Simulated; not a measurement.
**BWS6: a trial structure relaxed**

Where does BWS6 go from the start given, ZrTiF6 type (Fm-3m, No. 225)?

Computed with an electronic-structure code (DFT PBE, scalar-relativistic, plane waves, PAW, unless a step's input says otherwise).

1 further run of the same task is left out (set aside as unsound or not needed).

### 1 The system as given

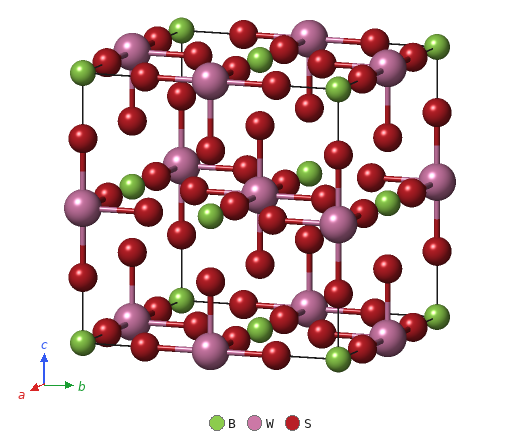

Start, viewed slightly off an axis; boron green, tungsten pink, sulfur red. Atoms on the faces are drawn again on the opposite ones. The cell drawn here is the conventional one.

Structure file:

```xyz
8
Lattice="0.0000 4.6448 4.6448 4.6448 0.0000 4.6448 4.6448 4.6448 0.0000" Properties=species:S:1:pos:R:3 pbc="T T T"
B     0.0000    0.0000    0.0000
W     4.6448    4.6448    4.6448
S     4.6448    4.6448    2.2590
S     4.6448    4.6448    7.0305
S     2.2590    4.6448    4.6448
S     7.0305    4.6448    4.6448
S     4.6448    2.2590    4.6448
S     4.6448    7.0305    4.6448
```

### 2 Probe: one point at the start

File input.yaml:

```yaml
crystal:
  lattice:
    - [0.0, 4.6447839852, 4.6447839852]
    - [4.6447839852, 0.0, 4.6447839852]
    - [4.6447839852, 4.6447839852, 0.0]
  atoms:
    - { symbol: B, position: [0.0, 0.0, 0.0] }
    - { symbol: W, position: [0.5, 0.5, 0.5] }
    - { symbol: S, position: [0.24318, 0.24318, 0.75682] }
    - { symbol: S, position: [0.75682, 0.75682, 0.24318] }
    - { symbol: S, position: [0.75682, 0.24318, 0.24318] }
    - { symbol: S, position: [0.24318, 0.75682, 0.75682] }
    - { symbol: S, position: [0.24318, 0.75682, 0.24318] }
    - { symbol: S, position: [0.75682, 0.24318, 0.75682] }
basis:
  ecutwfc: 420
kpoints:
  mp_grid: { grid: [4, 4, 4] }
hamiltonian:
  xc: pbe
scf:
  occupations: { method: gaussian, width: 0.1 }
  lower_state_search: "off"
output:
  forces: true
  stress: true
  eigenvalues: true
```

The run is started by

```bash
$ dft run input.yaml --threads 1 --pin off --max-ram 2560MiB --backend cpu --events-out ev --progress --plain --runs-dir out
```

The log of the run, cut to the lines that bear on the results:

```text
Warning: RAYON_NUM_THREADS=1 ignored (pool sized by the plan → 1); use --threads N
[...]
Pseudopotentials: kind: paw
Pseudopotential: B, paw, valence charge 3, recommended cutoff 420 eV (normal), B.paw
Pseudopotential: W, paw, valence charge 14, recommended cutoff 420 eV (normal), W.paw
Pseudopotential: S, paw, valence charge 6, recommended cutoff 420 eV (normal), S.paw
Functional definition: PBE
[...]
Crystal: 8 atoms, lattice volume = 200.413 Å³
Basis set: ecut = 420 eV, 3839 PW (Γ), exchange–correlation on 90×90×90 points (8 copies of the dense FFT grid, shifted against one another)
Bands: 35, of which v1, the nominal top of the filled ones, is band 27 counted from 1 (26 counted from 0)
Symmetry: 48 space group operations
[...]
Entropy (-TS):   -0.044053 eV (-5.507 meV/atom)
Fermi energy:    3.722564 eV
[...]
--- Forces (eV/Å), atoms counted from 1 ---
  atom   1  B      0.00000000    -0.00000000    -0.00000000
  atom   2  W      0.00000000    -0.00000000     0.00000000
  atom   3  S     -0.00000000     0.00000000    -0.63301721
  atom   4  S      0.00000000    -0.00000000     0.63301721
  atom   5  S     -0.63301721     0.00000000    -0.00000000
  atom   6  S      0.63301721    -0.00000000    -0.00000000
  atom   7  S      0.00000000    -0.63301721     0.00000000
  atom   8  S      0.00000000     0.63301721     0.00000000
[...]
--- Stress (GPa, compression-positive) ---
       -6.366161      -0.000000      -0.000000
       -0.000000      -6.366161      -0.000000
       -0.000000      -0.000000      -6.366161
  P = ⅓ Tr σ = -6.3662 GPa (-63.662 kbar)
--- Band table (eV; the first three rows and the last of 8) ---
[...]
```

Run time: 4.1 s. Hardware: 1 thread of Arm Neoverse V1, shared host; peak memory 0.42 GiB.

Read-out: pressure -6.4 GPa, largest force 0.63 eV/Å, gap on this mesh none (metal). Stress or forces are large, so a loose relaxation on a coarse mesh comes first.

### 3 Coarse relaxation

Changes to input.yaml since step 2:

```diff
@@ -27 +27,6 @@
   eigenvalues: true
+relax:
+  adjacent_minimum: "off"
+  f_tol: 0.04
+  max_steps: 70
+  cell: { stress_tol: 0.4 }
```

The run is started by

```bash
$ dft run input.yaml --threads 1 --pin off --max-ram 2560MiB --backend cpu --events-out ev --progress --plain --runs-dir out
```

The log of the run:

```text
Warning: RAYON_NUM_THREADS=1 ignored (pool sized by the plan → 1); use --threads N
Engine: dft, aarch64-unknown-linux-gnu
[... 5 set-up lines as earlier in the session ...]
  parameter kappa = 0.804
  parameter beta = 0.06672455060314922
  exchange = pbe_x(kappa = kappa, mu = beta*pi^2/3)
  correlation = pbe_c(beta = beta)
Crystal: 8 atoms, lattice volume = 200.413 Å³
Basis set: ecut = 420 eV, 3839 PW (Γ), exchange–correlation on 90×90×90 points (8 copies of the dense FFT grid, shifted against one another)
Bands: 35, of which v1, the nominal top of the filled ones, is band 27 counted from 1 (26 counted from 0)
[... 1 set-up line as earlier in the session ...]
Space group: Fm-3m (ITA 225), of the structure as read, at distance tolerance 5.9e-5 Å
k-points: 8 of 64
Non-local potential: B, projectors of the file, l = 0: 2, l = 1: 2, l = 2: 1
Non-local potential: W, projectors of the file, l = 0: 3, l = 1: 2, l = 2: 2, l = 3: 1
Non-local potential: S, projectors of the file, l = 0: 2, l = 1: 2, l = 2: 2
PAW form: soft (Blöchl's): semilocal exchange-correlation on the pseudo side does not see the compensation charge
PAW one-centre angular grid: B, 110 points (default); XC on 64 Gauss nodes
PAW one-centre angular grid: W, 590 points (default); XC on 64 Gauss nodes
PAW one-centre angular grid: S, 110 points (default); XC on 64 Gauss nodes
Initial density: superposition of atomic densities (neutral atoms: chi_scale 0, normalization atom), corrected by the library's trained network
Initial wavefunctions: pseudopotential atomic-orbital guess
Functional: x = pbe(κ = 0.804, μ = 0.2195149727645171), c = pbe(β = 0.06672455060314922)
SCF iter   1: F=—  HF=-15947.802597 eV  |F-HF|=—  |Δ(HF+E_count)|=         —  Δρ=4.19e-3  dr2=7.84e-2  ethr=1.77e-3  ⟨swp⟩=6.0  Hψ=1218  notcnv=0
preconditioner: auto → LDOS  [metal: Δε(μ)=0.057 eV  Ē_g=7.183 eV  σ=0.100 eV  W_gap=0.30  n_scr=26 (ndim 8)  ℏωp=17.6 eV  f_vac=0.124  D(μ)=8.65/eV (n_scr^D=64)  β→1.0]
SCF iter   2: F=—  HF=-15947.834248 eV  |F-HF|=—  |Δ(HF+E_count)|=   3.17e-2  Δρ=7.26e-3  dr2=2.83e-1  ethr=1.48e-4  ⟨swp⟩=2.1  Hψ=544  notcnv=0  defer=14
SCF iter   3: F=—  HF=-15947.797792 eV  |F-HF|=—  |Δ(HF+E_count)|=   3.65e-2  Δρ=9.16e-4  dr2=2.82e-3  ethr=1.48e-4  ⟨swp⟩=2.0  Hψ=455  notcnv=0  defer=14
SCF iter   4: F=—  HF=-15947.797518 eV  |F-HF|=—  |Δ(HF+E_count)|=   2.74e-4  Δρ=2.22e-4  dr2=3.65e-4  ethr=5.32e-6  ⟨swp⟩=2.5  Hψ=483  notcnv=0  defer=14
SCF iter   5: F=—  HF=-15947.797472 eV  |F-HF|=—  |Δ(HF+E_count)|=   4.58e-5  Δρ=1.08e-4  dr2=6.83e-5  ethr=6.89e-7  ⟨swp⟩=2.0  Hψ=381  notcnv=0  defer=14
SCF iter   6: F=—  HF=-15947.797433 eV  |F-HF|=—  |Δ(HF+E_count)|=   3.87e-5  Δρ=2.55e-5  dr2=2.64e-6  ethr=1.29e-7  ⟨swp⟩=2.0  Hψ=342  notcnv=0  defer=12
SCF iter   7: F=-15947.797434 eV  HF=-15947.797434 eV  |F-HF|=1.37e-8  |Δ(HF+E_count)|=   4.88e-7  Δρ=5.75e-6  dr2=9.02e-8  ethr=1.89e-10  ⟨swp⟩=9.1  Hψ=1407  notcnv=0
SCF 1 converged in 7 iterations: F = -15947.797434 eV  dr2 = 9.02e-8
relax step   1: F+E_penalty+E_count = -15947.79743363 eV  Δ(F+E_penalty+E_count) = +0.000e0 eV  max|allowed force component| = 6.330e-1 eV/Å  Δτ_max = 0.0000 Å  P = -6.366 GPa  Ω = 200.413 Å³  (7 SCF iters, dr2 threshold 1.00e-7 eV, accepted)
Crystal: 8 atoms, lattice volume = 177.273 Å³
Basis set: ecut = 420 eV, 3479 PW (Γ), exchange–correlation on 90×90×90 points (8 copies of the dense FFT grid, shifted against one another)
Initial density: handed on by an earlier stage of this run
Initial wavefunctions: those handed on with the density
iter 1 solved again at ethr=3.27e-4 eV; its pass at ethr=3.10e-3 eV (dr2=1.73e-1 eV) is discarded
SCF iter   1: F=—  HF=-15948.608896 eV  |F-HF|=—  |Δ(HF+E_count)|=         —  Δρ=7.15e-3  dr2=1.76e-1  ethr=3.27e-4  ⟨swp⟩=1.0  Hψ=1509  notcnv=0
preconditioner: auto → LDOS  [metal: Δε(μ)=0.058 eV  Ē_g=7.738 eV  σ=0.100 eV  W_gap=0.31  n_scr=26 (ndim 8)  ℏωp=18.7 eV  f_vac=0.091  D(μ)=7.29/eV (n_scr^D=58)  β→1.0]
SCF iter   2: F=—  HF=-15948.618238 eV  |F-HF|=—  |Δ(HF+E_count)|=   9.34e-3  Δρ=7.24e-3  dr2=2.71e-1  ethr=3.27e-4  ⟨swp⟩=3.2  Hψ=561  notcnv=0
SCF iter   3: F=—  HF=-15948.556195 eV  |F-HF|=—  |Δ(HF+E_count)|=   6.20e-2  Δρ=9.78e-4  dr2=3.17e-3  ethr=3.27e-4  ⟨swp⟩=3.0  Hψ=540  notcnv=0  defer=17
SCF iter   4: F=—  HF=-15948.556031 eV  |F-HF|=—  |Δ(HF+E_count)|=   1.65e-4  Δρ=3.42e-4  dr2=2.37e-4  ethr=5.98e-6  ⟨swp⟩=2.0  Hψ=382  notcnv=0  defer=17
SCF iter   5: F=—  HF=-15948.556192 eV  |F-HF|=—  |Δ(HF+E_count)|=   1.61e-4  Δρ=9.25e-5  dr2=1.78e-5  ethr=4.48e-7  ⟨swp⟩=2.0  Hψ=435  notcnv=0  defer=17
SCF iter   6: F=—  HF=-15948.556195 eV  |F-HF|=—  |Δ(HF+E_count)|=   3.41e-6  Δρ=2.24e-5  dr2=9.46e-7  ethr=3.36e-8  ⟨swp⟩=2.0  Hψ=441  notcnv=0  defer=17
SCF iter   7: F=-15948.556195 eV  HF=-15948.556195 eV  |F-HF|=5.92e-9  |Δ(HF+E_count)|=   1.72e-7  Δρ=3.66e-6  dr2=2.07e-8  ethr=1.51e-9  ⟨swp⟩=11.0  Hψ=1266  notcnv=0
SCF 2 converged in 7 iterations: F = -15948.556195 eV  dr2 = 2.07e-8
relax step   2: F+E_penalty+E_count = -15948.55619515 eV  Δ(F+E_penalty+E_count) = -7.588e-1 eV  max|allowed force component| = 6.033e-1 eV/Å  Δτ_max = 0.0539 Å  P = -0.396 GPa  Ω = 177.273 Å³  energy of the carried Pulay correction = +2.665e-3 eV  (7 SCF iters, dr2 threshold 8.00e-7 eV, accepted)
Crystal: 8 atoms, lattice volume = 171.767 Å³
Basis set: ecut = 420 eV, 3383 PW (Γ), exchange–correlation on 90×90×90 points (8 copies of the dense FFT grid, shifted against one another)
iter 1 solved again at ethr=2.14e-4 eV; its pass at ethr=3.10e-3 eV (dr2=1.13e-1 eV) is discarded
SCF iter   1: F=—  HF=-15948.626314 eV  |F-HF|=—  |Δ(HF+E_count)|=         —  Δρ=5.65e-3  dr2=1.19e-1  ethr=2.14e-4  ⟨swp⟩=1.1  Hψ=1486  notcnv=0
preconditioner: auto → LDOS  [metal: Δε(μ)=0.015 eV  Ē_g=7.956 eV  σ=0.100 eV  W_gap=0.08  n_scr=26 (ndim 8)  ℏωp=19.0 eV  f_vac=0.092  D(μ)=7.08/eV (n_scr^D=58)  β→1.0]
SCF iter   2: F=—  HF=-15948.649466 eV  |F-HF|=—  |Δ(HF+E_count)|=   2.32e-2  Δρ=6.73e-3  dr2=2.39e-1  ethr=2.14e-4  ⟨swp⟩=3.1  Hψ=613  notcnv=0
SCF iter   3: F=—  HF=-15948.598939 eV  |F-HF|=—  |Δ(HF+E_count)|=   5.05e-2  Δρ=1.42e-3  dr2=1.14e-2  ethr=2.14e-4  ⟨swp⟩=2.9  Hψ=528  notcnv=0  defer=11
SCF iter   4: F=—  HF=-15948.596878 eV  |F-HF|=—  |Δ(HF+E_count)|=   2.06e-3  Δρ=1.80e-4  dr2=1.08e-4  ethr=2.15e-5  ⟨swp⟩=2.0  Hψ=374  notcnv=0  defer=11
SCF iter   5: F=—  HF=-15948.596937 eV  |F-HF|=—  |Δ(HF+E_count)|=   5.86e-5  Δρ=4.23e-5  dr2=1.91e-6  ethr=2.03e-7  ⟨swp⟩=2.0  Hψ=435  notcnv=0  defer=11
SCF iter   6: F=-15948.596938 eV  HF=-15948.596938 eV  |F-HF|=3.61e-7  |Δ(HF+E_count)|=   1.39e-6  Δρ=1.19e-5  dr2=5.43e-7  ethr=1.51e-9  ⟨swp⟩=11.1  Hψ=1425  notcnv=0
the search or the solves at the SCF's close seem to have found levels that the self-consistency loop had missed (the run counts 1). By its estimate they hold under 1e-12 electrons; where the run keeps them, the occupations were computed again with them
SCF 3 converged in 6 iterations: F = -15948.596938 eV  dr2 = 5.43e-7
relax step   3: F+E_penalty+E_count = -15948.59693762 eV  Δ(F+E_penalty+E_count) = -4.074e-2 eV  max|allowed force component| = 3.102e-1 eV/Å  Δτ_max = 0.0491 Å  P = +0.898 GPa  Ω = 171.767 Å³  energy of the carried Pulay correction = +3.347e-3 eV  (6 SCF iters, dr2 threshold 8.00e-7 eV, accepted)
Crystal: 8 atoms, lattice volume = 174.746 Å³
iter 1 solved again at ethr=4.24e-5 eV; its pass at ethr=3.10e-3 eV (dr2=2.25e-2 eV) is discarded
SCF iter   1: F=—  HF=-15948.623673 eV  |F-HF|=—  |Δ(HF+E_count)|=         —  Δρ=2.59e-3  dr2=2.24e-2  ethr=4.24e-5  ⟨swp⟩=1.5  Hψ=1406  notcnv=0
preconditioner: auto → LDOS  [metal: Δε(μ)=0.041 eV  Ē_g=7.885 eV  σ=0.100 eV  W_gap=0.23  n_scr=26 (ndim 8)  ℏωp=18.8 eV  f_vac=0.097  D(μ)=6.78/eV (n_scr^D=58)  β→1.0]
SCF iter   2: F=—  HF=-15948.626017 eV  |F-HF|=—  |Δ(HF+E_count)|=   2.34e-3  Δρ=2.55e-3  dr2=3.65e-2  ethr=4.22e-5  ⟨swp⟩=3.0  Hψ=601  notcnv=0
SCF iter   3: F=—  HF=-15948.617928 eV  |F-HF|=—  |Δ(HF+E_count)|=   8.09e-3  Δρ=3.96e-4  dr2=7.55e-4  ethr=4.22e-5  ⟨swp⟩=2.0  Hψ=406  notcnv=0
SCF iter   4: F=—  HF=-15948.617897 eV  |F-HF|=—  |Δ(HF+E_count)|=   3.11e-5  Δρ=8.82e-5  dr2=2.81e-5  ethr=1.42e-6  ⟨swp⟩=2.0  Hψ=354  notcnv=0
SCF iter   5: F=-15948.617895 eV  HF=-15948.617895 eV  |F-HF|=1.64e-7  |Δ(HF+E_count)|=   2.40e-6  Δρ=1.94e-5  dr2=5.89e-7  ethr=1.51e-9  ⟨swp⟩=7.6  Hψ=1625  notcnv=0
SCF 4 converged in 5 iterations: F = -15948.617895 eV  dr2 = 5.89e-7
relax step   4: F+E_penalty+E_count = -15948.61789474 eV  Δ(F+E_penalty+E_count) = -2.096e-2 eV  max|allowed force component| = 1.647e-2 eV/Å  Δτ_max = 0.0178 Å  P = -0.148 GPa  Ω = 174.746 Å³  energy of the carried Pulay correction = +2.975e-3 eV  (5 SCF iters, dr2 threshold 8.00e-7 eV, accepted)
Initial wavefunctions: pseudopotential atomic-orbital guess (no wavefunctions were taken with the density)
iter 1 solved again at ethr=2.30e-7 eV; its pass at ethr=3.10e-3 eV (dr2=1.22e-4 eV) is discarded
SCF iter   1: F=—  HF=-15948.615456 eV  |F-HF|=—  |Δ(HF+E_count)|=         —  Δρ=1.25e-4  dr2=3.90e-6  ethr=2.30e-7  ⟨swp⟩=3.5  Hψ=2078  notcnv=0
preconditioner: auto → LDOS  [metal: Δε(μ)=0.025 eV  Ē_g=7.871 eV  σ=0.100 eV  W_gap=0.14  n_scr=26 (ndim 8)  ℏωp=18.8 eV  f_vac=0.094  D(μ)=6.91/eV (n_scr^D=58)  β→1.0]
SCF iter   2: F=—  HF=-15948.615514 eV  |F-HF|=—  |Δ(HF+E_count)|=   5.84e-5  Δρ=1.54e-5  dr2=6.53e-7  ethr=7.37e-9  ⟨swp⟩=2.0  Hψ=491  notcnv=0
SCF iter   3: F=—  HF=-15948.615514 eV  |F-HF|=—  |Δ(HF+E_count)|=   9.84e-9  Δρ=1.10e-5  dr2=6.96e-7  ethr=1.23e-9  ⟨swp⟩=2.4  Hψ=496  notcnv=0
SCF iter   4: F=—  HF=-15948.615514 eV  |F-HF|=—  |Δ(HF+E_count)|=   1.16e-7  Δρ=4.53e-6  dr2=1.06e-7  ethr=1.23e-9  ⟨swp⟩=1.6  Hψ=354  notcnv=0
SCF iter   5: F=—  HF=-15948.615514 eV  |F-HF|=—  |Δ(HF+E_count)|=   1.68e-8  Δρ=1.31e-6  dr2=8.09e-9  ethr=2.00e-10  ⟨swp⟩=1.8  Hψ=334  notcnv=0
SCF iter   6: F=-15948.615514 eV  HF=-15948.615514 eV  |F-HF|=7.28e-12  |Δ(HF+E_count)|=   1.20e-9  Δρ=2.37e-7  dr2=9.35e-11  ethr=9.66e-12  ⟨swp⟩=5.8  Hψ=1043  notcnv=0
SCF 5 converged in 6 iterations: F = -15948.615514 eV  dr2 = 9.35e-11
relax step   5: F+E_penalty+E_count = -15948.61551427 eV  Δ(F+E_penalty+E_count) = +2.380e-3 eV  max|allowed force component| = 1.650e-2 eV/Å  Δτ_max = 0.0000 Å  P = -0.155 GPa  Ω = 174.746 Å³  stress off target by 1.55e-1 GPa  SCF on the basis re-selected at this cell (its energy is not comparable with the rows above)  (6 SCF iters)
basis re-selected at this cell: Δ(F+E_penalty+E_count) = +2.380e-3 eV, ΔP = -0.008 GPa vs the last step (what re-selecting the basis moved, of the pressure what is left beyond the Pulay correction that the steps carried, after the strain that the cell walked since its last selection, with what the two solves' SCF thresholds leave and, on support functions, any second-order correction that the steps lacked; it is no measure of the basis error at this ecutwfc). This SCF's stress stands 1.55e-1 GPa from its target on what of the cell is left free (relax.cell.stress_tol is 4.00e-1 GPa) and its largest allowed force component is 1.65e-2 eV/Å (relax.f_tol is 4.00e-2 eV/Å): within both
SCF converged after 6 iterations
Free energy (F): -15948.615514 eV
Harris-Foulkes:  -15948.615514 eV  (|F-HF|=7.28e-12)
Internal energy: -15948.580980 eV  (E = F + TS)
E sigma→0 (E₀):  -15948.598247 eV
Entropy (-TS):   -0.034534 eV (-4.317 meV/atom)
Fermi energy:    5.348131 eV
--- Per-component energies (eV) ---
  E_band       = -365.872685
  E_kinetic    = 1127.138353
  E_local      = -2703.752772  (includes V_loc(G=0)·N_el)
  E_nonlocal   = 183.697111
  E_hartree    = 987.412583
  E_xc         = -874.001229
  E_vxc        = -791.303100  (∫ρ·V_xc dr)
  E_paw        = -12241.798722  (= ΣΔE_a)
  E_vpaw       = -156.477431  (= ΣTr[D̂ρ^β])
  E_aug_tail   = -0.000050  (compensation charges beyond the density's cutoff)
  E_ewald      = -2427.276254
  E_smearing   = -0.034534  (= −TS)
  E_closure    = -0.000000  (closes the sum)
  Σ components = -15948.615514   (vs F -15948.615514, Δ=0.00e0)
--- Forces (eV/Å), atoms counted from 1 ---
  atom   1  B      0.00000000    -0.00000000     0.00000000
  atom   2  W      0.00000000    -0.00000000    -0.00000000
  atom   3  S     -0.00000000    -0.00000000    -0.01650184
  atom   4  S      0.00000000     0.00000000     0.01650184
  atom   5  S     -0.01650184    -0.00000000    -0.00000000
  atom   6  S      0.01650184     0.00000000     0.00000000
  atom   7  S     -0.00000000    -0.01650184    -0.00000000
  atom   8  S      0.00000000     0.01650184     0.00000000
  max |Σ_I F_I| component: 7.29e-17 eV/Å
--- Stress (GPa, compression-positive) ---
       -0.155437      -0.000000      -0.000000
       -0.000000      -0.155437      -0.000000
       -0.000000      -0.000000      -0.155437
  P = ⅓ Tr σ = -0.1554 GPa (-1.554 kbar)
--- Band table (eV; the first three rows and the last of 8) ---
  k-point 0: bands = ["-69.7475", "-33.9802", "-33.9802", "-33.9802", "-9.8997", "-7.2778", "-7.2778", "-7.2778", "-6.5078", "-6.5078", "-3.9616", "-0.3002", "-0.3002", "-0.3002", "0.6219", "0.6219", "0.6219", "1.7625", "1.7625", "4.5160", "4.5160", "4.5160", "4.8315", "4.8315", "4.8315", "5.3666", "5.3666", "5.3666", "5.7787", "6.3659", "6.3659", "6.3659", "9.9234", "10.4836", "10.4836"]
  k-point 1: bands = ["-69.7475", "-33.9802", "-33.9801", "-33.9801", "-9.7364", "-7.7469", "-7.3689", "-7.3689", "-6.3882", "-6.3882", "-3.2697", "-0.7779", "-0.6132", "-0.6132", "0.9084", "0.9375", "0.9375", "2.3802", "2.3802", "3.3831", "3.4604", "3.4604", "4.7118", "5.0090", "5.0090", "5.8393", "5.8393", "6.0322", "6.0335", "6.2030", "6.2030", "6.7370", "8.2966", "8.2966", "9.8286"]
  k-point 2: bands = ["-69.7475", "-33.9802", "-33.9801", "-33.9801", "-9.5023", "-8.2201", "-7.4422", "-7.4422", "-6.2856", "-6.2856", "-2.2272", "-1.6465", "-0.8477", "-0.8477", "1.6703", "1.6703", "1.7130", "1.9689", "2.0447", "2.0447", "3.5225", "3.5225", "4.8835", "4.8835", "5.0934", "5.5223", "5.5738", "5.5738", "6.4009", "6.5307", "6.5307", "7.2518", "7.2518", "8.2577", "8.3844"]
  k-point 7: bands = ["-69.7475", "-33.9802", "-33.9801", "-33.9801", "-9.5022", "-7.9208", "-7.4086", "-7.4086", "-6.9254", "-6.3391", "-2.6151", "-1.1109", "0.1765", "0.1765", "1.1409", "1.1409", "1.5339", "2.1407", "2.5536", "2.8623", "3.2356", "3.2356", "3.6717", "3.6717", "4.0777", "4.1769", "5.2977", "5.2977", "6.3760", "6.9187", "6.9187", "7.3924", "7.7232", "10.7714", "10.7714"]
--- Relaxed structure (4 steps of the walk, 4 accepted, 1 SCFs on fresh bases) ---
  F+E_penalty+E_count = -15948.61551427 eV   max|allowed force component| = 1.650e-2 eV/Å   (the final SCF, on the basis selected at the relaxed cell)
  cell:  # Å, volume = 174.7460 Å³
    - [6.178138589885903e-34, 4.437371442154743, 4.437371442154743]
    - [4.437371442154743, -2.2355944794329397e-33, 4.437371442154743]
    - [4.437371442154743, 4.437371442154743, 2.5476860164478134e-35]
  atoms:
    - { symbol: B, position: [-1.400541565687671e-19, -8.87009658268858e-19, 5.135319074188125e-19] }
    - { symbol: W, position: [0.5, 0.5, 0.5] }
    - { symbol: S, position: [0.23401170239878916, 0.23401170239878916, 0.7659882976012109] }
    - { symbol: S, position: [0.7659882976012109, 0.7659882976012109, 0.2340117023987891] }
    - { symbol: S, position: [0.7659882976012109, 0.23401170239878916, 0.2340117023987891] }
    - { symbol: S, position: [0.2340117023987891, 0.7659882976012109, 0.7659882976012109] }
    - { symbol: S, position: [0.23401170239878916, 0.7659882976012109, 0.2340117023987891] }
    - { symbol: S, position: [0.7659882976012109, 0.2340117023987891, 0.7659882976012109] }
```

It took 23 s on 1 thread of Arm Neoverse V1, shared host; peak memory 0.44 GiB.

Relaxation path:

| step | energy from step 1 (eV/cell) | largest force component (eV/Å) | pressure (GPa) | volume (Å³) |
| --- | --- | --- | --- | --- |
| 1 | 0.0000 | 0.6330 | -6.37 | 200.41 |
| 2 | -0.7588 | 0.6033 | -0.40 | 177.27 |
| 3 | -0.7995 | 0.3102 | 0.90 | 171.77 |
| 4 | -0.8205 | 0.0165 | -0.15 | 174.75 |
| 5 | -0.8181 | 0.0165 | -0.16 | 174.75 |

Step 1 is the start. Step 5 repeats the geometry before it on a plane-wave basis chosen anew for that cell, so its energy need not be comparable with the rows above.

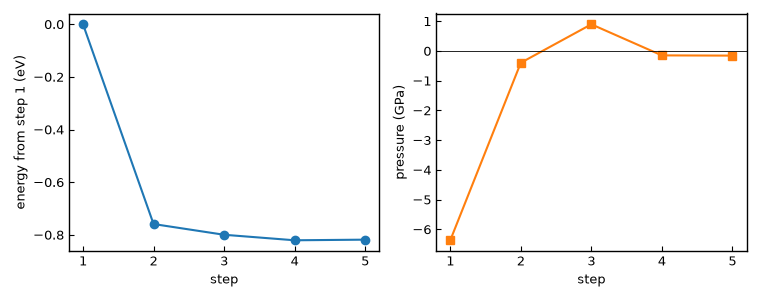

Energy and pressure along the relaxation.

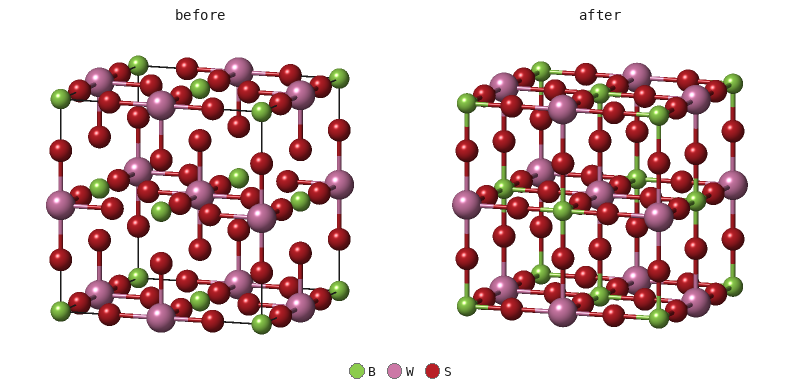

Before and after, at one scale.

Lengths and angles in the start's conventional setting:

|  | before | after | change |
| --- | --- | --- | --- |
| a (Å) | 9.290 | 8.875 | -4.5 % |
| b (Å) | 9.290 | 8.875 | -4.5 % |
| c (Å) | 9.290 | 8.875 | -4.5 % |
| volume (Å³/atom) | 25.05 | 21.84 | -12.8 % |
| shortest distance (Å) | 2.259 | 2.077 | -8.1 % |
| space group (0.01 Å) | Fm-3m | Fm-3m | same |

The run keeps the 48 symmetry operations of the start, so it could not have lowered the symmetry.

(Part 1 of 2 ends here.)
